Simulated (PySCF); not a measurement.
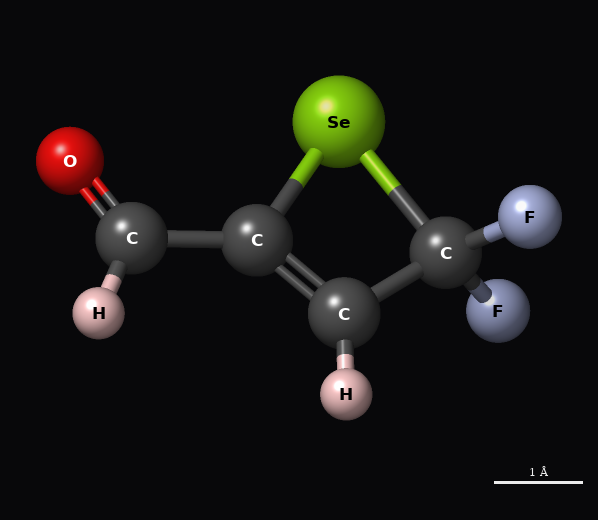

A ball-and-stick model of a molecule. Multiple sticks mark multiple bonds (one Kekulé form).

Computed geometry: GFN2-xTB optimisation. No frequency run is at hand to confirm it as a minimum.

Description:

The molecule is C₄H₂F₂OSe. As SMILES it reads `O=CC1=CC(F)(F)[Se]1`. Independent rings (smallest set): 1 of 4 members. Among its groups: aldehyde, alkene, C–F bond. This geometry has Cs symmetry. Coordination, clear cases only: 3 C trigonal planar; 1 Se bent.

More results for the same structure follow; atom numbers are the same in all pictures, views and colours differ.

### Geometry

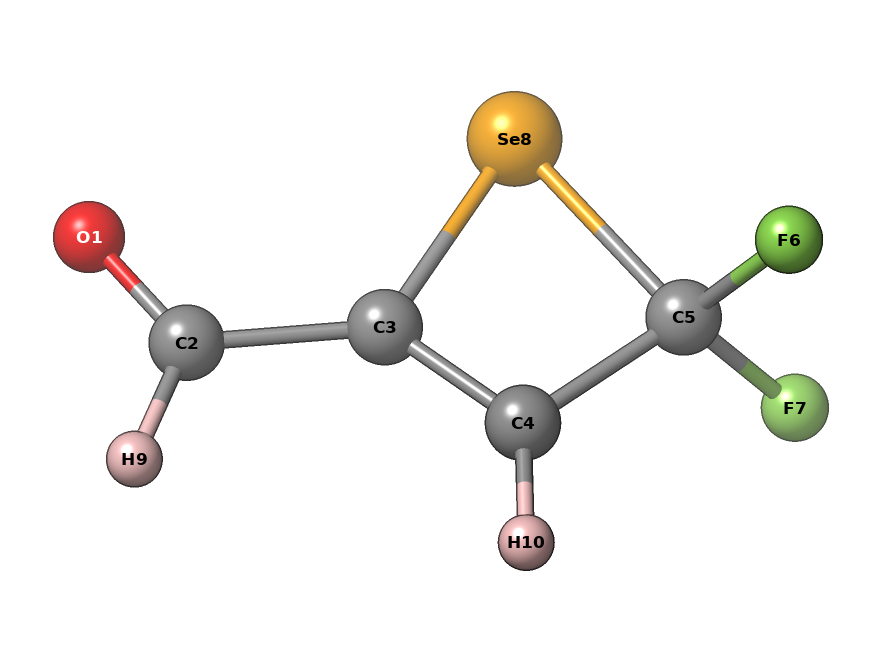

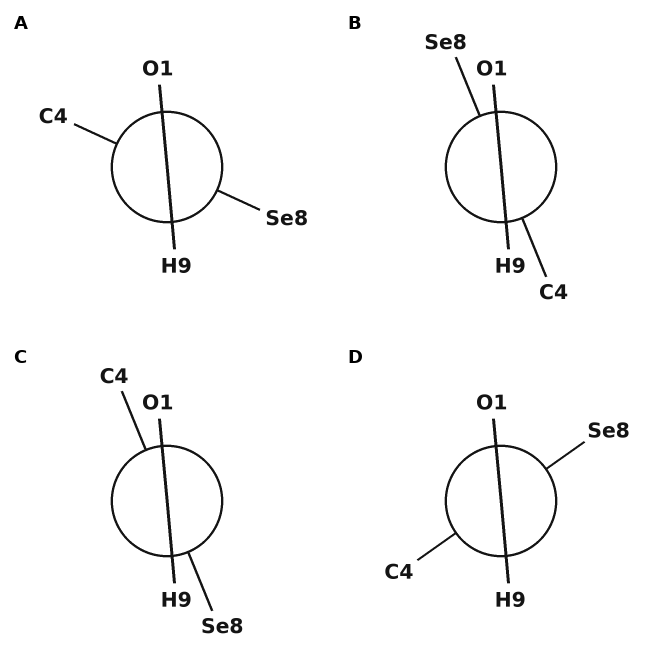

Depth is shown by fading: the farther an atom, the more it takes the colour of the background. Bonds that would overlap in a projection are set slightly apart. No frequency run is at hand to confirm it as a minimum.

Question: Which Newman projection shows the view along C2–C3, with C2 in front?

Answer: B. The torsion angle O1–C2–C3–Se8 is 0°, synperiplanar (eclipsed).

### Dipole moment

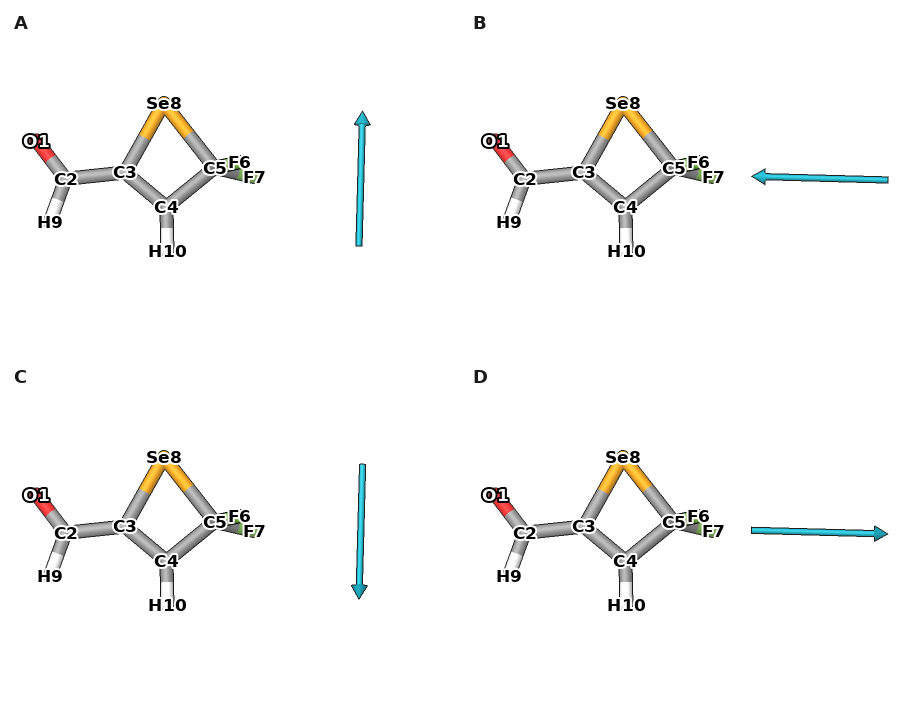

The same molecule four times, each with an arrow. No frequency run is at hand to confirm it as a minimum. Level of theory: CAM-B3LYP/def2-SVPD, gas phase (PySCF 2.14.0).

Question: Which arrow points along the dipole moment, from the negative to the positive end?

Answer: C. The dipole moment is 2.80 D; it points from the side of Se8 to the side of H10 (the outermost atoms at the two ends).

### Polarisability

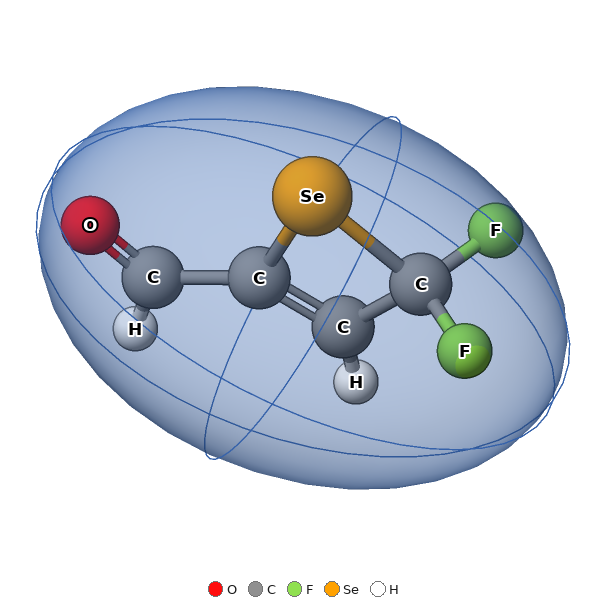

The ellipsoid shows the static dipole polarisability: its half-axes are proportional to the principal values. No frequency run is at hand to confirm it as a minimum. Computed with CAM-B3LYP/def2-SVPD (PySCF 2.14.0).

Question: Give the principal values, the mean and the anisotropy.

Answer: Principal values 54.1, 80.1, 95.9 bohr³; mean 76.7 bohr³ (11.37 Å³); anisotropy 36.6 bohr³, so the longest axis is 1.77 times the shortest.

### Excitation

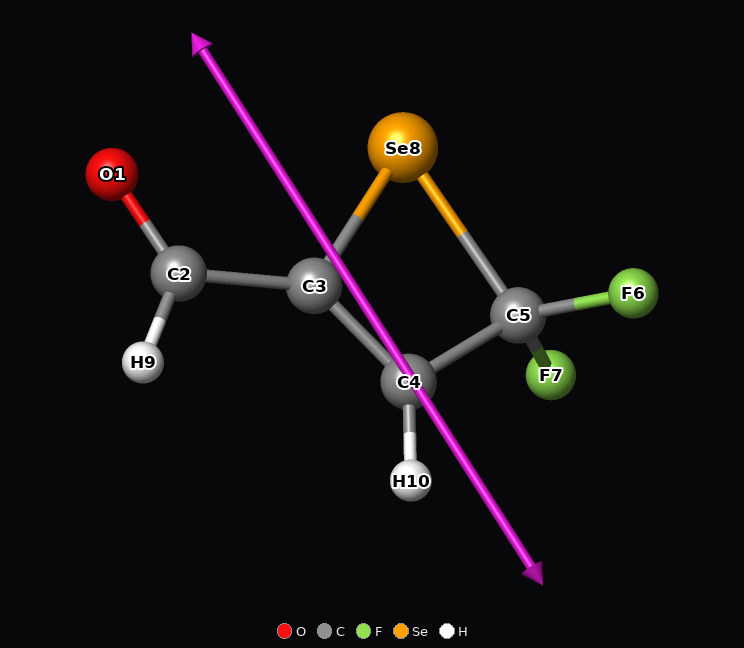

The double arrow shows the direction of the transition dipole to excited singlet state 1 (its length means nothing). No frequency run is at hand to confirm it as a minimum. Properties computed with TDDFT CAM-B3LYP/def2-SVPD, vertical, gas phase, core orbitals frozen in the response (PySCF 2.14.0).

Question: How is the transition polarised?

Answer: Nearly parallel to the O1–C2 bond.

Question: Where does the transition lie, and how strong is it?

Answer: 3.32 eV (373 nm), oscillator strength 0.020, mainly HOMO → LUMO (weight 0.98); transition dipole 1.26 D.

The geometry is semi-empirical. Around Se such bond lengths and angles can be off by a tenth of an ångström or more and by several degrees, and values that hang on the shape move with them.

Timing: the TDDFT CAM-B3LYP/def2-SVPD run behind this (10 atoms in its input) needed 47 s of wall time on one thread of Arm Neoverse V1, with a peak memory of 0.91 GiB. The host was shared with other jobs, which can slow a run.
